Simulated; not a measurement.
# CHO₃S radical: geometry and frequencies at several levels

Aim: geometry and frequencies at several levels, for CHO₃S radical, with the cost of each level. Spin multiplicity 2.

Computed with an electronic-structure code (the levels named in each step, unless a step's input says otherwise).

### 1 Starting point

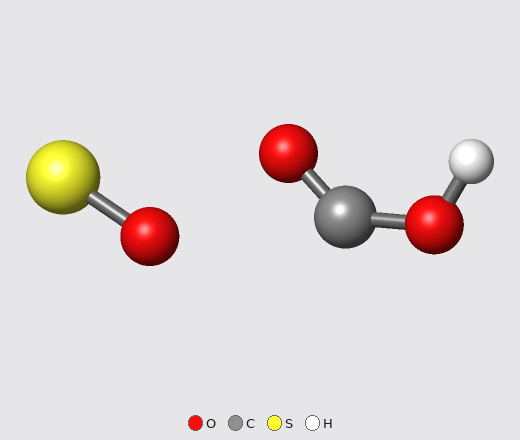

The starting structure, seen from a chosen angle (oxygen red, carbon grey, sulfur yellow, hydrogen white).

As a file:

```xyz
6

O     1.0027   -0.4662   -0.0162
C     0.7951   -1.5680    0.3572
O     1.4418   -2.6409    0.5977
O    -1.0046    0.5398    0.0038
S    -1.0923    1.9507   -0.4400
H     2.4186   -2.6214    0.4497
```

### 2 A rough first relaxation, PBE-D4/def2-SVP

This run stands in another session on the same molecule. It ended at:

```xyz
6

O     1.7537   -0.2114   -0.1872
C     0.7845   -0.8421    0.1432
O     0.7336   -2.1234    0.5390
O    -0.5327   -0.3859    0.1914
S    -0.8342    1.2064   -0.2405
H     1.6562   -2.4497    0.5063
```

### 3 Relaxation, HF/STO-3G

File input.yaml:

```yaml
crystal:
  periodic: [false, false, false]
  atoms:
    - { symbol: O, position_ang: [1.75372154, -0.21141874, -0.18717061] }
    - { symbol: C, position_ang: [0.78453875, -0.84205896, 0.14320661] }
    - { symbol: O, position_ang: [0.73363697, -2.12339286, 0.53899126] }
    - { symbol: O, position_ang: [-0.53268684, -0.38586249, 0.19143474] }
    - { symbol: S, position_ang: [-0.83420977, 1.20644971, -0.24054251] }
    - { symbol: H, position_ang: [1.65624936, -2.44969666, 0.50633052] }
magnetization:
  spin_polarized: true
  initial_magnetization: 1
basis:
  gaussian: { orbitals: STO-3G }
hamiltonian:
  xc: hf
relax:
  f_tol: 0.002
  max_steps: 150
```

Started as:

```sh
$ dft run input.yaml --threads 2 --pin off --max-ram 5120MiB --backend cpu --events-out ev --progress --plain --runs-dir out
```

The program printed, cut to the lines that bear on the results:

```text
Warning: RAYON_NUM_THREADS=2 ignored (pool sized by the plan → 2); use --threads N
[...]
Functional definition: HF
[...]
441 factors; integrals over basis functions are off by at most 9.2e-6 eV
[...]
mean field -17759.39894330 eV, -652.6458734134 hartree, gradient 6.0e-6 eV, S^2 0.757941; 3 other end points of the search recorded, 0 dependent functions left out
[...]
reference -17759.39894330 eV, -652.6458734134 hartree; 24, 23 occupied and 6, 7 virtual orbitals, 441 factors
relax step   1: F+E_penalty+E_count = -17759.39894330 eV  Δ(F+E_penalty+E_count) = +0.000e0 eV  max|allowed force component| = 2.215e0 eV/Å  Δτ_max = 0.0000 Å  (218 SCF iters, accepted)
[...]
relax step   7: F+E_penalty+E_count = -17759.49319601 eV  Δ(F+E_penalty+E_count) = -5.725e-5 eV  max|allowed force component| = 1.960e-2 eV/Å  Δτ_max = 0.0042 Å  (54 SCF iters, accepted)
[...]
relax step   8: F+E_penalty+E_count = -17759.49320092 eV  Δ(F+E_penalty+E_count) = -4.905e-6 eV  max|allowed force component| = 9.207e-4 eV/Å  Δτ_max = 0.0006 Å  (55 SCF iters, accepted)
441 factors; integrals over basis functions are off by at most 8.8e-6 eV
[...]
mean field -17759.49320092 eV, -652.6493373169 hartree, gradient 7.7e-6 eV, S^2 0.790671; 4 other end points of the search recorded, 0 dependent functions left out
[...]
reference -17759.49320092 eV, -652.6493373169 hartree; 24, 23 occupied and 6, 7 virtual orbitals, 441 factors
Total energy: -17759.49320092 eV, -652.6493373169 hartree
Atom 0 at     1.732121    -0.203689    -0.184928 Å, force    -0.000318    -0.000250     0.000101 eV/Å
Atom 1 at     0.744716    -0.837167     0.147932 Å, force     0.000601    -0.000779     0.000202 eV/Å
Atom 2 at     0.744205    -2.166107     0.549794 Å, force     0.000259     0.000344    -0.000407 eV/Å
Atom 3 at    -0.571039    -0.381944     0.198604 Å, force    -0.000428     0.000109     0.000234 eV/Å
Atom 4 at    -0.783610     1.219416    -0.254405 Å, force    -0.000428     0.000924    -0.000324 eV/Å
Atom 5 at     1.694857    -2.436489     0.495253 Å, force     0.000315    -0.000347     0.000195 eV/Å
Dipole moment:     0.070475     0.024289    -0.017392 e Å
```

It took 9 s on 2 threads of Arm Neoverse N1, shared host; peak memory 0.1 GiB.

Relaxation path:

```
step  energy from step 1 (eV)  largest force component (eV/Å)
   1                   0.0000                          2.2147
   2                  -0.0829                          0.6747
   3                  -0.0924                          0.1650
   4                  -0.0937                          0.1225
   5                  -0.0933                          0.2070
   6                  -0.0942                          0.0264
   7                  -0.0943                          0.0196
   8                  -0.0943                          0.0009
```

Step 1 is the start. Step 5 was tried and not accepted.

Before: Bond lengths: O1–C2 1.203 Å, C2–O3 1.342 Å, C2–O4 1.395 Å, O4–S5 1.677 Å, O3–H6 0.979 Å. Angles: O1–C2–O3 127.8°, O1–C2–O4 126.8°, O3–C2–O4 105.4°, C2–O3–H6 105.8°, C2–O4–S5 118.1°.

After: Bond lengths: O1–C2 1.219 Å, C2–O3 1.388 Å, C2–O4 1.393 Å, O4–S5 1.678 Å, O3–H6 0.990 Å. Angles: O1–C2–O3 125.2°, O1–C2–O4 127.2°, O3–C2–O4 107.6°, C2–O3–H6 104.2°, C2–O4–S5 114.9°.

### 4 Frequencies, HF/STO-3G

File input.yaml:

```yaml
crystal:
  periodic: [false, false, false]
  atoms:
    - { symbol: O, position_ang: [1.73212125, -0.20368914, -0.18492809] }
    - { symbol: C, position_ang: [0.74471616, -0.83716675, 0.14793198] }
    - { symbol: O, position_ang: [0.74420476, -2.16610654, 0.54979408] }
    - { symbol: O, position_ang: [-0.57103935, -0.38194406, 0.19860438] }
    - { symbol: S, position_ang: [-0.78360975, 1.21941589, -0.25440521] }
    - { symbol: H, position_ang: [1.69485694, -2.4364894, 0.49525287] }
magnetization:
  spin_polarized: true
  initial_magnetization: 1
basis:
  gaussian: { orbitals: STO-3G }
hamiltonian:
  xc: hf
phonons: {}
```

Started as:

```sh
$ dft run input.yaml --threads 2 --pin off --max-ram 5120MiB --backend cpu --events-out ev --progress --plain --runs-dir out
```

The program printed, cut to the lines that bear on the results:

```text
Warning: RAYON_NUM_THREADS=2 ignored (pool sized by the plan → 2); use --threads N
[...]
[... 1 set-up line as earlier in the session ...]
[...]
441 factors; integrals over basis functions are off by at most 8.7e-6 eV
[...]
mean field -17759.49320117 eV, -652.6493373262 hartree, gradient 1.0e-5 eV, S^2 0.790671; 3 other end points of the search recorded, 0 dependent functions left out
[...]
reference -17759.49320117 eV, -652.6493373262 hartree; 24, 23 occupied and 6, 7 virtual orbitals, 441 factors
[...]
441 factors; integrals over basis functions are off by at most 8.7e-6 eV
[...]
mean field -17759.49305261 eV, -652.6493318668 hartree, gradient 2.0e-6 eV, S^2 0.797404; 0 other end points of the search recorded, 0 dependent functions left out
[...]
reference -17759.49305261 eV, -652.6493318668 hartree; 24, 23 occupied and 6, 7 virtual orbitals, 441 factors
[...]
441 factors; integrals over basis functions are off by at most 8.7e-6 eV
[...]
mean field -17759.49319540 eV, -652.6493371141 hartree, gradient 2.8e-6 eV, S^2 0.790647; 0 other end points of the search recorded, 0 dependent functions left out
[...]
reference -17759.49319540 eV, -652.6493371141 hartree; 24, 23 occupied and 6, 7 virtual orbitals, 441 factors
Total energy: -17759.49320117 eV, -652.6493373262 hartree
Atom 0 at     1.732121    -0.203689    -0.184928 Å, force    -0.000317    -0.000248     0.000100 eV/Å
Atom 1 at     0.744716    -0.837167     0.147932 Å, force     0.000599    -0.000782     0.000202 eV/Å
Atom 2 at     0.744205    -2.166107     0.549794 Å, force     0.000257     0.000345    -0.000408 eV/Å
Atom 3 at    -0.571039    -0.381944     0.198604 Å, force    -0.000427     0.000107     0.000234 eV/Å
Atom 4 at    -0.783610     1.219416    -0.254405 Å, force    -0.000427     0.000924    -0.000324 eV/Å
Atom 5 at     1.694857    -2.436489     0.495253 Å, force     0.000315    -0.000347     0.000195 eV/Å
Dipole moment:     0.070475     0.024290    -0.017392 e Å
Vibrations: 96.00 260.15 449.10 498.68 646.88 677.53 934.06 1071.85 1387.91 1651.31 1824.82 4255.96 cm⁻¹, zero-point energy 0.852655 eV
```

It took 18 s on 2 threads of Arm Neoverse N1, shared host; peak memory 0.086 GiB.

Harmonic frequencies (cm⁻¹; negative: imaginary): 96, 260, 449, 499, 647, 678, 934, 1072, 1388, 1651, 1825, 4256.

### 5 Relaxation, HF/6-31G*

File input.yaml:

```yaml
crystal:
  periodic: [false, false, false]
  atoms:
    - { symbol: O, position_ang: [1.75372154, -0.21141874, -0.18717061] }
    - { symbol: C, position_ang: [0.78453875, -0.84205896, 0.14320661] }
    - { symbol: O, position_ang: [0.73363697, -2.12339286, 0.53899126] }
    - { symbol: O, position_ang: [-0.53268684, -0.38586249, 0.19143474] }
    - { symbol: S, position_ang: [-0.83420977, 1.20644971, -0.24054251] }
    - { symbol: H, position_ang: [1.65624936, -2.44969666, 0.50633052] }
magnetization:
  spin_polarized: true
  initial_magnetization: 1
basis:
  gaussian: { orbitals: "6-31G*" }
hamiltonian:
  xc: hf
relax:
  f_tol: 0.002
  max_steps: 150
```

Started as:

```sh
$ dft run input.yaml --threads 2 --pin off --max-ram 5120MiB --backend cpu --events-out ev --progress --plain --runs-dir out
```

The program printed, cut to the lines that bear on the results:

```text
Warning: RAYON_NUM_THREADS=2 ignored (pool sized by the plan → 2); use --threads N
[...]
[... 1 set-up line as earlier in the session ...]
[...]
783 factors; integrals over basis functions are off by at most 3.6e-4 eV
[...]
mean field -17973.53420107 eV, -660.5151989903 hartree, gradient 1.0e-5 eV, S^2 0.759744; 2 other end points of the search recorded, 0 dependent functions left out
[...]
reference -17973.53420107 eV, -660.5151989903 hartree; 24, 23 occupied and 57, 58 virtual orbitals, 783 factors
relax step   1: F+E_penalty+E_count = -17973.53420107 eV  Δ(F+E_penalty+E_count) = +0.000e0 eV  max|allowed force component| = 2.357e0 eV/Å  Δτ_max = 0.0000 Å  (171 SCF iters, accepted)
[...]
relax step   3: F+E_penalty+E_count = -17973.70512688 eV  Δ(F+E_penalty+E_count) = -1.949e-2 eV  max|allowed force component| = 3.851e-1 eV/Å  Δτ_max = 0.0143 Å  (99 SCF iters, accepted)
[...]
783 factors; integrals over basis functions are off by at most 3.2e-4 eV
[...]
mean field -17973.70681291 eV, -660.5215423585 hartree, gradient 8.6e-7 eV, S^2 0.759813; 3 other end points of the search recorded, 0 dependent functions left out
[...]
reference -17973.70681291 eV, -660.5215423585 hartree; 24, 23 occupied and 57, 58 virtual orbitals, 783 factors
Total energy: -17973.70681291 eV, -660.5215423585 hartree
Atom 0 at     1.726319    -0.233397    -0.175473 Å, force     0.000226    -0.000095     0.000022 eV/Å
Atom 1 at     0.767452    -0.839180     0.145253 Å, force    -0.000319     0.000053     0.000040 eV/Å
Atom 2 at     0.745059    -2.096715     0.528726 Å, force     0.000045     0.000045    -0.000025 eV/Å
Atom 3 at    -0.491521    -0.382944     0.187871 Å, force    -0.000011    -0.000156     0.000112 eV/Å
Atom 4 at    -0.822129     1.174533    -0.235308 Å, force     0.000023     0.000071    -0.000081 eV/Å
Atom 5 at     1.636070    -2.428277     0.501181 Å, force     0.000036     0.000082    -0.000069 eV/Å
Dipole moment:     0.033495    -0.152701     0.041427 e Å
```

Run time: 28 s. Hardware: 2 threads of Arm Neoverse N1, shared host; peak memory 0.19 GiB.

Relaxation path:

```
step  energy from step 1 (eV)  largest force component (eV/Å)
   1                   0.0000                          2.3566
   2                  -0.1514                          1.1872
   3                  -0.1709                          0.3851
   4                  -0.1717                          0.1815
   5                  -0.1724                          0.0838
   6                  -0.1726                          0.0187
   7                  -0.1726                          0.0212
   8                  -0.1726                          0.0020
   9                  -0.1726                          0.0003
```

Step 1 is the start.

Before: Bond lengths: O1–C2 1.203 Å, C2–O3 1.342 Å, C2–O4 1.395 Å, O4–S5 1.677 Å, O3–H6 0.979 Å. Angles: O1–C2–O3 127.8°, O1–C2–O4 126.8°, O3–C2–O4 105.4°, C2–O3–H6 105.8°, C2–O4–S5 118.1°.

After: Bond lengths: O1–C2 1.179 Å, C2–O3 1.315 Å, C2–O4 1.340 Å, O4–S5 1.647 Å, O3–H6 0.951 Å. Angles: O1–C2–O3 125.8°, O1–C2–O4 126.7°, O3–C2–O4 107.5°, C2–O3–H6 108.0°, C2–O4–S5 120.2°.

### 6 Frequencies, HF/6-31G*

File input.yaml:

```yaml
crystal:
  periodic: [false, false, false]
  atoms:
    - { symbol: O, position_ang: [1.72631911, -0.2333971, -0.17547295] }
    - { symbol: C, position_ang: [0.76745162, -0.83917999, 0.14525349] }
    - { symbol: O, position_ang: [0.74505911, -2.09671474, 0.52872556] }
    - { symbol: O, position_ang: [-0.49152126, -0.38294428, 0.1878709] }
    - { symbol: S, position_ang: [-0.82212878, 1.17453274, -0.23530777] }
    - { symbol: H, position_ang: [1.63607021, -2.42827663, 0.50118078] }
magnetization:
  spin_polarized: true
  initial_magnetization: 1
basis:
  gaussian: { orbitals: "6-31G*" }
hamiltonian:
  xc: hf
phonons: {}
```

Started as:

```sh
$ dft run input.yaml --threads 2 --pin off --max-ram 5120MiB --backend cpu --events-out ev --progress --plain --runs-dir out
```

The program printed, cut to the lines that bear on the results:

```text
Warning: RAYON_NUM_THREADS=2 ignored (pool sized by the plan → 2); use --threads N
[...]
[... 1 set-up line as earlier in the session ...]
[...]
782 factors; integrals over basis functions are off by at most 3.7e-4 eV
[...]
mean field -17973.70680866 eV, -660.5215422022 hartree, gradient 7.4e-6 eV, S^2 0.759813; 2 other end points of the search recorded, 0 dependent functions left out
[...]
reference -17973.70680866 eV, -660.5215422022 hartree; 24, 23 occupied and 57, 58 virtual orbitals, 782 factors
[...]
782 factors; integrals over basis functions are off by at most 3.7e-4 eV
[...]
mean field -17973.70658352 eV, -660.5215339286 hartree, gradient 5.3e-6 eV, S^2 0.759813; 0 other end points of the search recorded, 0 dependent functions left out
[...]
reference -17973.70658352 eV, -660.5215339286 hartree; 24, 23 occupied and 57, 58 virtual orbitals, 782 factors
[...]
782 factors; integrals over basis functions are off by at most 3.7e-4 eV
[...]
reference -17973.70680319 eV, -660.5215420012 hartree; 24, 23 occupied and 57, 58 virtual orbitals, 782 factors
Total energy: -17973.70680866 eV, -660.5215422022 hartree
Atom 0 at     1.726319    -0.233397    -0.175473 Å, force     0.000227    -0.000094     0.000022 eV/Å
Atom 1 at     0.767452    -0.839180     0.145253 Å, force    -0.000332     0.000056     0.000041 eV/Å
Atom 2 at     0.745059    -2.096715     0.528726 Å, force     0.000058     0.000046    -0.000027 eV/Å
Atom 3 at    -0.491521    -0.382944     0.187871 Å, force    -0.000005    -0.000152     0.000110 eV/Å
Atom 4 at    -0.822129     1.174533    -0.235308 Å, force     0.000021     0.000071    -0.000080 eV/Å
Atom 5 at     1.636070    -2.428277     0.501181 Å, force     0.000032     0.000073    -0.000066 eV/Å
Dipole moment:     0.033495    -0.152701     0.041426 e Å
Vibrations: 93.52 269.48 499.95 608.44 716.83 863.21 901.77 1120.90 1348.24 1541.75 2052.24 4078.45 cm⁻¹, zero-point energy 0.873765 eV
```

Wall time 47 s (2 threads of Arm Neoverse N1, shared host); peak memory 0.19 GiB.

Harmonic frequencies (cm⁻¹; negative: imaginary): 94, 269, 500, 608, 717, 863, 902, 1121, 1348, 1542, 2052, 4078.

### 7 Relaxation, LDA/def2-SVP

File input.yaml:

```yaml
crystal:
  periodic: [false, false, false]
  atoms:
    - { symbol: O, position_ang: [1.75372154, -0.21141874, -0.18717061] }
    - { symbol: C, position_ang: [0.78453875, -0.84205896, 0.14320661] }
    - { symbol: O, position_ang: [0.73363697, -2.12339286, 0.53899126] }
    - { symbol: O, position_ang: [-0.53268684, -0.38586249, 0.19143474] }
    - { symbol: S, position_ang: [-0.83420977, 1.20644971, -0.24054251] }
    - { symbol: H, position_ang: [1.65624936, -2.44969666, 0.50633052] }
magnetization:
  spin_polarized: true
  initial_magnetization: 1
basis:
  gaussian: { orbitals: def2-SVP }
hamiltonian:
  xc: lda
relax:
  f_tol: 0.002
  max_steps: 150
```

Started as:

```sh
$ dft run input.yaml --threads 2 --pin off --max-ram 5120MiB --backend cpu --events-out ev --progress --plain --runs-dir out
```

The program printed, cut to the lines that bear on the results:

```text
Warning: RAYON_NUM_THREADS=2 ignored (pool sized by the plan → 2); use --threads N
[...]
Functional definition: SPW92
[...]
850 factors; their error is unknown
[...]
mean field -17929.60717647 eV, -658.9009106111 hartree, gradient 1.9e-5 eV, S^2 0.750868; 3 other end points of the search recorded, 0 dependent functions left out
[...]
reference -17929.60719381 eV, -658.9009112484 hartree; 24, 23 occupied and 55, 56 virtual orbitals, 850 factors
relax step   1: F+E_penalty+E_count = -17929.60717647 eV  Δ(F+E_penalty+E_count) = +0.000e0 eV  max|allowed force component| = 8.850e-1 eV/Å  Δτ_max = 0.0000 Å  (79 SCF iters, accepted)
[...]
relax step   5: F+E_penalty+E_count = -17929.63691056 eV  Δ(F+E_penalty+E_count) = -2.224e-4 eV  max|allowed force component| = 2.537e-3 eV/Å  Δτ_max = 0.0041 Å  (38 SCF iters, accepted)
[...]
relax step   6: F+E_penalty+E_count = -17929.63691172 eV  Δ(F+E_penalty+E_count) = -1.160e-6 eV  max|allowed force component| = 1.216e-3 eV/Å  Δτ_max = 0.0011 Å  (33 SCF iters, accepted)
850 factors; their error is unknown
[...]
mean field -17929.63691172 eV, -658.9020033613 hartree, gradient 4.2e-6 eV, S^2 0.750847; 5 other end points of the search recorded, 0 dependent functions left out
[...]
reference -17929.63692905 eV, -658.9020039982 hartree; 24, 23 occupied and 55, 56 virtual orbitals, 850 factors
Total energy: -17929.63692905 eV, -658.9020039982 hartree
Atom 0 at     1.734742    -0.212845    -0.182822 Å, force     0.000133     0.000046     0.000013 eV/Å
Atom 1 at     0.773981    -0.843821     0.145690 Å, force    -0.001024     0.001216    -0.000191 eV/Å
Atom 2 at     0.730222    -2.108509     0.534390 Å, force     0.001022    -0.000518     0.000010 eV/Å
Atom 3 at    -0.520855    -0.386049     0.192835 Å, force     0.000271    -0.000278     0.000149 eV/Å
Atom 4 at    -0.811217     1.182378    -0.239169 Å, force     0.000143    -0.000023    -0.000114 eV/Å
Atom 5 at     1.654377    -2.437135     0.501326 Å, force    -0.000544    -0.000444     0.000133 eV/Å
Dipole moment:     0.155861    -0.303069     0.069361 e Å
```

Run time: 16 s. Hardware: 2 threads of Arm Neoverse N1, shared host; peak memory 0.15 GiB.

The steps of the relaxation:

| step | energy from step 1 (eV) | largest force component (eV/Å) |
| --- | --- | --- |
| 1 | 0.0000 | 0.8850 |
| 2 | -0.0238 | 0.3743 |
| 3 | -0.0292 | 0.1180 |
| 4 | -0.0295 | 0.0792 |
| 5 | -0.0297 | 0.0025 |
| 6 | -0.0297 | 0.0012 |

Step 1 is the start.

Before: Bond lengths: O1–C2 1.203 Å, C2–O3 1.342 Å, C2–O4 1.395 Å, O4–S5 1.677 Å, O3–H6 0.979 Å. Angles: O1–C2–O3 127.8°, O1–C2–O4 126.8°, O3–C2–O4 105.4°, C2–O3–H6 105.8°, C2–O4–S5 118.1°.

After: Bond lengths: O1–C2 1.195 Å, C2–O3 1.324 Å, C2–O4 1.374 Å, O4–S5 1.653 Å, O3–H6 0.981 Å. Angles: O1–C2–O3 127.7°, O1–C2–O4 126.2°, O3–C2–O4 106.1°, C2–O3–H6 106.2°, C2–O4–S5 118.2°.

### 8 Frequencies, LDA/def2-SVP

File input.yaml:

```yaml
crystal:
  periodic: [false, false, false]
  atoms:
    - { symbol: O, position_ang: [1.73474216, -0.21284468, -0.18282205] }
    - { symbol: C, position_ang: [0.77398121, -0.84382059, 0.14568953] }
    - { symbol: O, position_ang: [0.73022175, -2.10850883, 0.5343903] }
    - { symbol: O, position_ang: [-0.52085513, -0.38604908, 0.19283482] }
    - { symbol: S, position_ang: [-0.81121684, 1.18237795, -0.2391686] }
    - { symbol: H, position_ang: [1.65437687, -2.43713476, 0.50132602] }
magnetization:
  spin_polarized: true
  initial_magnetization: 1
basis:
  gaussian: { orbitals: def2-SVP }
hamiltonian:
  xc: lda
phonons: {}
```

Started as:

```sh
$ dft run input.yaml --threads 2 --pin off --max-ram 5120MiB --backend cpu --events-out ev --progress --plain --runs-dir out
```

The program printed, cut to the lines that bear on the results:

```text
Warning: RAYON_NUM_THREADS=2 ignored (pool sized by the plan → 2); use --threads N
[...]
[... 1 set-up line as earlier in the session ...]
[...]
850 factors; their error is unknown
[...]
mean field -17929.63691260 eV, -658.9020033935 hartree, gradient 1.8e-5 eV, S^2 0.750847; 4 other end points of the search recorded, 0 dependent functions left out
[...]
reference -17929.63692993 eV, -658.9020040305 hartree; 24, 23 occupied and 55, 56 virtual orbitals, 850 factors
[...]
850 factors; their error is unknown
mean field -17929.63672352 eV, -658.9019964449 hartree, gradient 2.9e-6 eV, S^2 0.750847; 0 other end points of the search recorded, 0 dependent functions left out
[...]
reference -17929.63674085 eV, -658.9019970820 hartree; 24, 23 occupied and 55, 56 virtual orbitals, 850 factors
[...]
850 factors; their error is unknown
[...]
mean field -17929.63690768 eV, -658.9020032128 hartree, gradient 1.9e-6 eV, S^2 0.750847; 0 other end points of the search recorded, 0 dependent functions left out
[...]
reference -17929.63692501 eV, -658.9020038498 hartree; 24, 23 occupied and 55, 56 virtual orbitals, 850 factors
Total energy: -17929.63692993 eV, -658.9020040305 hartree
Atom 0 at     1.734742    -0.212845    -0.182822 Å, force     0.000131     0.000045     0.000014 eV/Å
Atom 1 at     0.773981    -0.843821     0.145690 Å, force    -0.001022     0.001214    -0.000191 eV/Å
Atom 2 at     0.730222    -2.108509     0.534390 Å, force     0.001025    -0.000517     0.000009 eV/Å
Atom 3 at    -0.520855    -0.386049     0.192835 Å, force     0.000266    -0.000270     0.000147 eV/Å
Atom 4 at    -0.811217     1.182378    -0.239169 Å, force     0.000145    -0.000029    -0.000112 eV/Å
Atom 5 at     1.654377    -2.437135     0.501326 Å, force    -0.000545    -0.000444     0.000133 eV/Å
Dipole moment:     0.155861    -0.303069     0.069361 e Å
Vibrations: 91.36 245.39 462.87 563.84 644.37 745.81 813.48 989.15 1160.40 1360.92 1908.76 3684.68 cm⁻¹, zero-point energy 0.785503 eV
```

Wall time 39 s (2 threads of Arm Neoverse N1, shared host); peak memory 0.15 GiB.

Harmonic frequencies (cm⁻¹; negative: imaginary): 91, 245, 463, 564, 644, 746, 813, 989, 1160, 1361, 1909, 3685.

(Part 1 of 2 ends here.)
